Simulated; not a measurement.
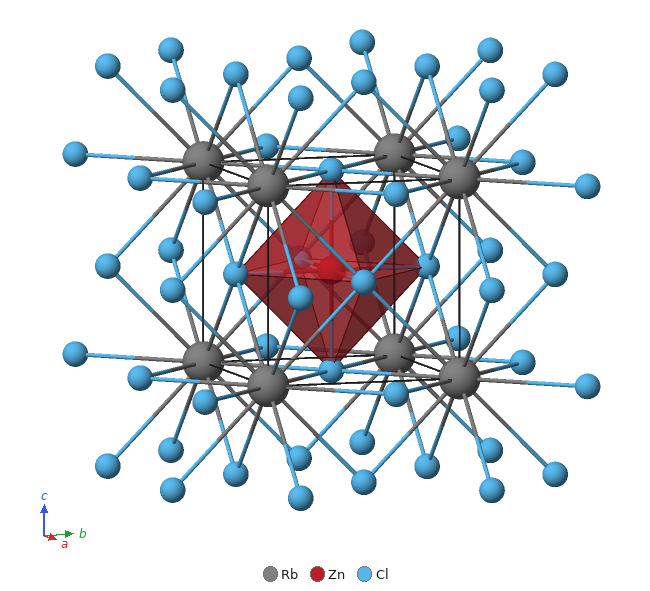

We look at a polyhedral model of the crystal slightly off an axis. The edges of the unit cell are marked. Some atoms of the next cells are drawn as well.

RbZnCl3, a = 5.037 Å, b = 4.938 Å, c = 4.938 Å, α = 90.00°, β = 90.00°, γ = 90.00°. Strictly the space group is P4/mmm (No. 123, within 0.01 Å). It is a distorted form of a primitive cubic structure, space group Pm-3m (No. 221) within 0.25 Å: cubic perovskite. Origin of the cell: a structure type filled with these elements by a generator (whether the compound takes this form wasn't checked). The cell was then strained or its atoms displaced on purpose. It went into a calculation with the program.

This one geometry was computed with an electronic-structure code (DFT, plane waves, PAW) at three levels of theory: PBE, HSE06 and r2SCAN. It was relaxed with r2SCAN and then strained.

> Which level gives the highest pressure at this volume, and what does that say about its equilibrium volume?

Highest: PBE (0.8 GPa), which points to the largest equilibrium volume. Lowest, with the smallest volume: r2SCAN (-0.7 GPa). Levels within 0.5 GPa of each other can't be told apart.

> How does the band gap change with the level of theory?

PBE: a gap of 1.45 eV, indirect; r2SCAN: a gap of 2.10 eV, indirect; HSE06: a gap of 2.94 eV, indirect.

> Collect the results in a table.

| level | cutoff (eV) | k-mesh of the run's cell | gap (eV) | pressure (GPa) |
| --- | --- | --- | --- | --- |
| PBE | 420 | 6×6×6 | 1.45 | 0.8 |
| HSE06 | 420 | 4×4×4 | 2.94 | 0.1 |
| r2SCAN | 500 | 6×6×6 | 2.10 | -0.7 |

Gaps are taken on the k-mesh, the band path or extra points of each run.

Wall-clock times with 5 atoms in the input: PBE single point, 4.4 s; r2SCAN single point, 11 s; HSE06 single point, 72 s. They ran on 2 threads (processor not recorded). This isn't a like-for-like benchmark. The program was a development build.
